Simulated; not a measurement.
## Run report: BSi2H4, geometry relaxation

System: BSi2H4, multiplicity 2.
Method: B3LYP/def2-SVP, UKS.

Figures and captions count atoms from 1; the log counts them from 0 in places.

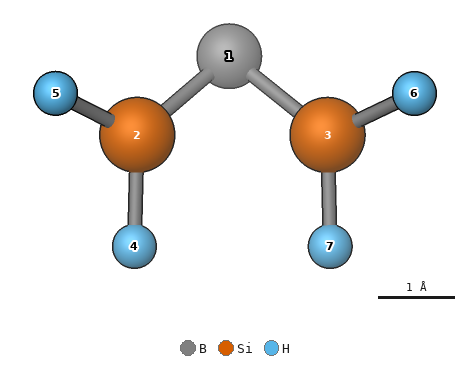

**Figure 1.** The input geometry (ball-and-stick view, seen on its broad side; atoms are numbered from 1 in the order of the input). Bond lengths as drawn: B–Si 1.91 Å and H–Si 1.48 to 1.49 Å.

**Input file**
```yaml
crystal:
  periodic: [false, false, false]
  atoms:
    - {symbol: B, position_ang: [-0.450600, 0.243000, -0.016600]}
    - {symbol: Si, position_ang: [0.018800, -1.148600, 1.199400]}
    - {symbol: Si, position_ang: [0.210300, -0.982900, -1.318800]}
    - {symbol: H, position_ang: [-0.479200, -2.541300, 1.107000]}
    - {symbol: H, position_ang: [0.876900, -0.975400, 2.403900]}
    - {symbol: H, position_ang: [1.239000, -0.662800, -2.346600]}
    - {symbol: H, position_ang: [-0.281200, -2.371200, -1.484200]}
basis:
  gaussian:
    orbitals: def2-SVP
magnetization:
  spin_polarized: true
  initial_magnetization: 1
hamiltonian:
  xc: {name: B3LYP}
relax: {}
```

Command:
```bash
dft run molecule.yaml --threads 1 --pin off --max-ram 3480MiB --events-out events.jsonl --progress --plain --runs-dir runs
```

**What the program printed**
```
The last accepted step is kept in runs//last_step.txt (removed where the run ends without a failure and the disk answers)
Functional definition: B3LYP
  name "B3LYP"
  parameter a0 = 0.2
  parameter ax = 0.72
  parameter ac = 0.81
  exchange = (1 - a0 - ax)*slater_x + ax*b88_x + a0*exact_x
  correlation = (1 - ac)*vwn_rpa_c + ac*lyp_c
729 factors; integrals over basis functions are off by at most 3.6e-4 eV
mean field evaluation 1: about -16485.8170 eV, gradient 1.7e1 eV
mean field evaluation 2: about -16483.0533 eV, gradient 2.3e1 eV
mean field evaluation 4: about -16488.1098 eV, gradient 1.4e0 eV
mean field evaluation 8: about -16488.1392 eV, gradient 6.5e-2 eV
mean field evaluation 16: about -16488.1394 eV, gradient 3.1e-4 eV
mean field -16488.13944861 eV, -605.9279486741 hartree, gradient 1.3e-5 eV, S^2 0.759121; 0 other end points of the search recorded, 0 dependent functions left out
the calculation of the forces begins
reference -16488.13968487 eV, -605.9279573566 hartree; 19, 18 occupied and 51, 52 virtual orbitals, 729 factors
relax step   1: F+E_penalty+E_count = -16488.13944861 eV  Δ(F+E_penalty+E_count) = +0.000e0 eV  max|allowed force component| = 6.806e-1 eV/Å  Δτ_max = 0.0000 Å  (34 SCF iters, accepted)
these checks for a lower state are left out or cut short: starts, cluster_reference, orbital_swaps, neighbouring_geometries, increment
729 factors; integrals over basis functions are off by at most 3.4e-4 eV
mean field -16488.20769803 eV, -605.9304567939 hartree, gradient 2.6e-5 eV, S^2 0.760333; 0 other end points of the search recorded, 0 dependent functions left out
the calculation of the forces begins
reference -16488.20793711 eV, -605.9304655800 hartree; 19, 18 occupied and 51, 52 virtual orbitals, 729 factors
relax step   2: F+E_penalty+E_count = -16488.20769803 eV  Δ(F+E_penalty+E_count) = -6.825e-2 eV  max|allowed force component| = 3.642e-1 eV/Å  Δτ_max = 0.1592 Å  (34 SCF iters, accepted)
these checks for a lower state are left out or cut short: starts, cluster_reference, orbital_swaps, neighbouring_geometries, increment
729 factors; integrals over basis functions are off by at most 3.3e-4 eV
mean field evaluation 32: about -16488.2216 eV, gradient 8.8e-5 eV
mean field -16488.22159697 eV, -605.9309675705 hartree, gradient 1.6e-5 eV, S^2 0.760737; 0 other end points of the search recorded, 0 dependent functions left out
the calculation of the forces begins
reference -16488.22183565 eV, -605.9309763420 hartree; 19, 18 occupied and 51, 52 virtual orbitals, 729 factors
relax step   3: F+E_penalty+E_count = -16488.22159697 eV  Δ(F+E_penalty+E_count) = -1.390e-2 eV  max|allowed force component| = 1.578e-1 eV/Å  Δτ_max = 0.0493 Å  (35 SCF iters, accepted)
these checks for a lower state are left out or cut short: starts, cluster_reference, orbital_swaps, neighbouring_geometries, increment
729 factors; integrals over basis functions are off by at most 3.3e-4 eV
mean field -16488.22785890 eV, -605.9311976923 hartree, gradient 1.3e-5 eV, S^2 0.760992; 0 other end points of the search recorded, 0 dependent functions left out
the calculation of the forces begins
reference -16488.22809691 eV, -605.9312064390 hartree; 19, 18 occupied and 51, 52 virtual orbitals, 729 factors
relax step   4: F+E_penalty+E_count = -16488.22785890 eV  Δ(F+E_penalty+E_count) = -6.262e-3 eV  max|allowed force component| = 2.521e-2 eV/Å  Δτ_max = 0.0560 Å  (36 SCF iters, accepted)
these checks for a lower state are left out or cut short: starts, cluster_reference, orbital_swaps, neighbouring_geometries, increment
729 factors; integrals over basis functions are off by at most 3.3e-4 eV
mean field -16488.22809044 eV, -605.9312062014 hartree, gradient 2.3e-5 eV, S^2 0.760727; 0 other end points of the search recorded, 0 dependent functions left out
the calculation of the forces begins
reference -16488.22832928 eV, -605.9312149786 hartree; 19, 18 occupied and 51, 52 virtual orbitals, 729 factors
relax step   5: F+E_penalty+E_count = -16488.22809044 eV  Δ(F+E_penalty+E_count) = -2.315e-4 eV  max|allowed force component| = 2.815e-2 eV/Å  Δτ_max = 0.0243 Å  (37 SCF iters, accepted)
these checks for a lower state are left out or cut short: starts, cluster_reference, orbital_swaps, neighbouring_geometries, increment
729 factors; integrals over basis functions are off by at most 3.3e-4 eV
mean field -16488.22829895 eV, -605.9312138638 hartree, gradient 1.7e-5 eV, S^2 0.760835; 0 other end points of the search recorded, 0 dependent functions left out
the calculation of the forces begins
reference -16488.22853764 eV, -605.9312226357 hartree; 19, 18 occupied and 51, 52 virtual orbitals, 729 factors
relax step   6: F+E_penalty+E_count = -16488.22829895 eV  Δ(F+E_penalty+E_count) = -2.085e-4 eV  max|allowed force component| = 8.307e-3 eV/Å  Δτ_max = 0.0039 Å  (30 SCF iters, accepted)
729 factors; integrals over basis functions are off by at most 3.3e-4 eV
mean field evaluation 64: about -16488.2268 eV, gradient 1.6e-1 eV
```

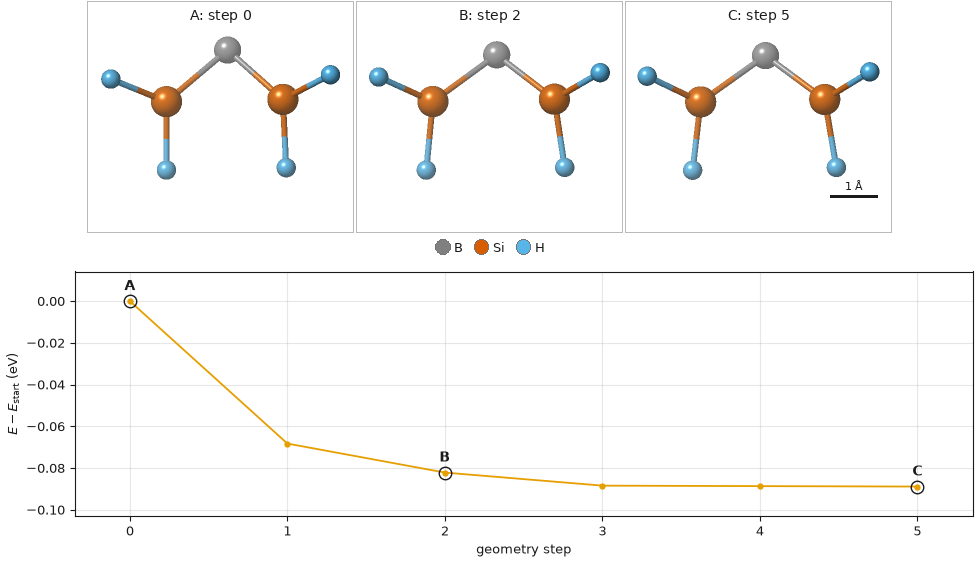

**Figure 2.** Frames of the relaxation (ball-and-stick view, seen at a tilt) above the curves, on which the letters mark them (the first geometry is step 0 here and step 1 in the log).

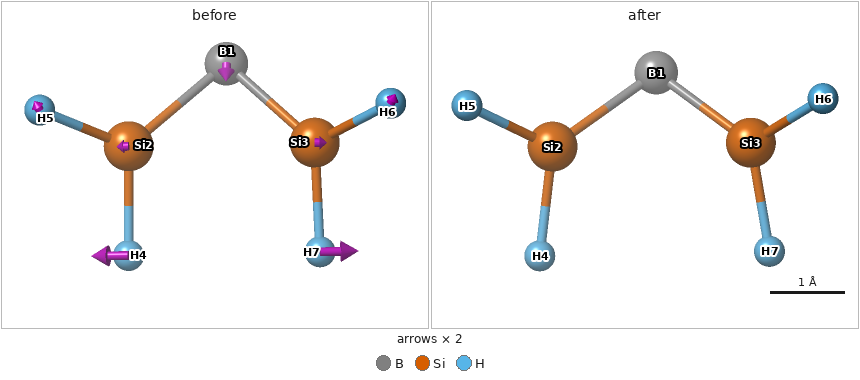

**Figure 3.** Before (left) and after (right) the relaxation, at one scale (ball-and-stick view, seen at a tilt). The pink arrows give the displacements, magnified 2 times. The energy falls by 0.089 eV in 5 geometry steps. Largest force component: 0.68 eV/Å at the start, 0.0083 eV/Å at the end. The largest moves after the best rigid fit, 0.26 Å, are those of H4 and H7. By element the largest moves are H 0.26 Å, B 0.13 Å, Si 0.08 Å. Among the contacts that change: B1–Si2 1.907 → 1.873 Å, Si2–H4 1.482 → 1.495 Å. Among the angles that change: Si2–B1–Si3 83.2° → 92.2°. (Atoms are counted from 1 in the order of the input.)

```
mean field -16488.22829895 eV, -605.9312138638 hartree, gradient 1.7e-5 eV, S^2 0.760835; 1 other end points of the search recorded, 0 dependent functions left out
the calculation of the forces begins
reference -16488.22853764 eV, -605.9312226357 hartree; 19, 18 occupied and 51, 52 virtual orbitals, 729 factors
Total energy: -16488.22853764 eV, -605.9312226357 hartree
Atom 0 at    -0.433224     0.112901    -0.023810 Å, force    -0.003297    -0.004965    -0.000668 eV/Å
Atom 1 at     0.006912    -1.155378     1.282157 Å, force     0.002662     0.008074     0.001682 eV/Å
Atom 2 at     0.211608    -0.978881    -1.402222 Å, force     0.002434     0.008307    -0.000243 eV/Å
Atom 3 at    -0.543224    -2.543600     1.363241 Å, force    -0.001044    -0.002460     0.000704 eV/Å
Atom 4 at     0.915418    -0.925950     2.444347 Å, force    -0.000222    -0.003481     0.002422 eV/Å
Atom 5 at     1.282744    -0.609111    -2.374147 Å, force     0.000289    -0.003155    -0.002779 eV/Å
Atom 6 at    -0.306233    -2.339181    -1.745467 Å, force    -0.000822    -0.002319    -0.001119 eV/Å
Dipole moment:     0.076601    -0.245274    -0.010264 e Å
```

**Trajectory as extended XYZ (Å, eV, eV/Å), 6 frames, from step=1 to step=6**
```
7
Properties=species:S:1:pos:R:3:forces:R:3 step=1 energy=-16488.13945
B    -0.4506    0.2430   -0.0166    0.0448  -0.6806  -0.0404
Si    0.0188   -1.1486    1.1994    0.0305   0.5427   0.2027
Si    0.2103   -0.9829   -1.3188    0.0577   0.5618  -0.1225
H    -0.4792   -2.5413    1.1070   -0.1342  -0.1644   0.1402
H     0.8769   -0.9754    2.4039    0.0519  -0.0619   0.0525
H     1.2390   -0.6628   -2.3466    0.0594  -0.0551  -0.0530
H    -0.2812   -2.3712   -1.4842   -0.1101  -0.1425  -0.1796
7
Properties=species:S:1:pos:R:3:forces:R:3 step=2 energy=-16488.20770
B    -0.4881    0.1704   -0.0242    0.2712  -0.3642  -0.0035
Si    0.0319   -1.1461    1.2428   -0.1629   0.1528  -0.1047
Si    0.2303   -0.9751   -1.3586   -0.1795   0.1384   0.0977
H    -0.5215   -2.5345    1.2601    0.0052  -0.0131   0.0319
H     0.9075   -0.9631    2.4364    0.0287   0.0477  -0.0085
H     1.2739   -0.6467   -2.3725    0.0271   0.0460   0.0189
H    -0.3000   -2.3441   -1.6399    0.0103  -0.0076  -0.0317
7
Properties=species:S:1:pos:R:3:forces:R:3 step=3 energy=-16488.22160
B    -0.4740    0.1427   -0.0250    0.1479  -0.1578   0.0010
Si    0.0226   -1.1505    1.2552   -0.1037   0.0347  -0.0272
Si    0.2230   -0.9777   -1.3729   -0.1069   0.0316   0.0154
H    -0.5361   -2.5391    1.3069    0.0292   0.0279   0.0210
H     0.9204   -0.9438    2.4304    0.0024   0.0179  -0.0184
H     1.2857   -0.6286   -2.3620   -0.0007   0.0152   0.0207
H    -0.3076   -2.3422   -1.6886    0.0318   0.0304  -0.0125
7
Properties=species:S:1:pos:R:3:forces:R:3 step=4 energy=-16488.22786
B    -0.4505    0.1186   -0.0247    0.0107  -0.0252  -0.0015
Si    0.0055   -1.1541    1.2739    0.0067  -0.0060   0.0195
Si    0.2090   -0.9787   -1.3941    0.0087  -0.0026  -0.0187
H    -0.5438   -2.5431    1.3622   -0.0027   0.0111  -0.0052
H     0.9282   -0.9288    2.4263   -0.0098   0.0064  -0.0027
H     1.2926   -0.6144   -2.3549   -0.0099   0.0062   0.0022
H    -0.3070   -2.3388   -1.7445   -0.0036   0.0101   0.0063
7
Properties=species:S:1:pos:R:3:forces:R:3 step=5 energy=-16488.22809
B    -0.4295    0.1140   -0.0235   -0.0102  -0.0213  -0.0016
Si    0.0084   -1.1574    1.2811   -0.0057   0.0282  -0.0019
Si    0.2128   -0.9809   -1.4014   -0.0051   0.0266   0.0048
H    -0.5443   -2.5449    1.3601    0.0059   0.0012   0.0058
H     0.9135   -0.9230    2.4447    0.0039  -0.0189   0.0070
H     1.2809   -0.6061   -2.3744    0.0047  -0.0178  -0.0090
H    -0.3077   -2.3409   -1.7425    0.0066   0.0020  -0.0052
7
Properties=species:S:1:pos:R:3:forces:R:3 step=6 energy=-16488.22830
B    -0.4332    0.1129   -0.0238   -0.0033  -0.0050  -0.0007
Si    0.0069   -1.1554    1.2822    0.0027   0.0081   0.0017
Si    0.2116   -0.9789   -1.4022    0.0024   0.0083  -0.0002
H    -0.5432   -2.5436    1.3632   -0.0010  -0.0025   0.0007
H     0.9154   -0.9260    2.4443   -0.0002  -0.0035   0.0024
H     1.2827   -0.6091   -2.3741    0.0003  -0.0032  -0.0028
H    -0.3062   -2.3392   -1.7455   -0.0008  -0.0023  -0.0011
```

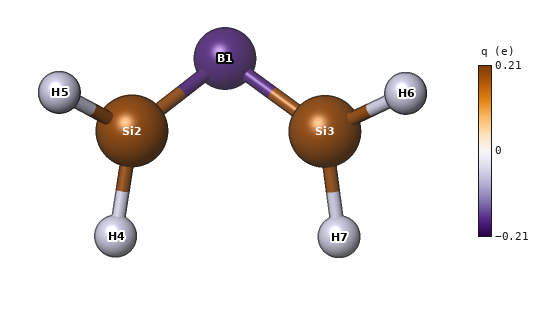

**Figure 4.** Mulliken charges, as the colour of each atom (ball-and-stick view, seen at a tilt; atoms are numbered from 1 in the order of the input). By element: B −0.18, Si +0.20 and H −0.05 e.

**Summary**

```tsv
quantity	value
outcome	converged
total energy	−605.931223 hartree
basis functions	70
largest force	0.009 eV/Å
⟨S²⟩	0.761
SCF solution under orbital rotations	stable
dipole moment	1.24 D
hardware	1 thread of Arm Neoverse V1, 24 GiB of memory available, shared host
wall time	29 s
peak memory	0.16 GiB
```
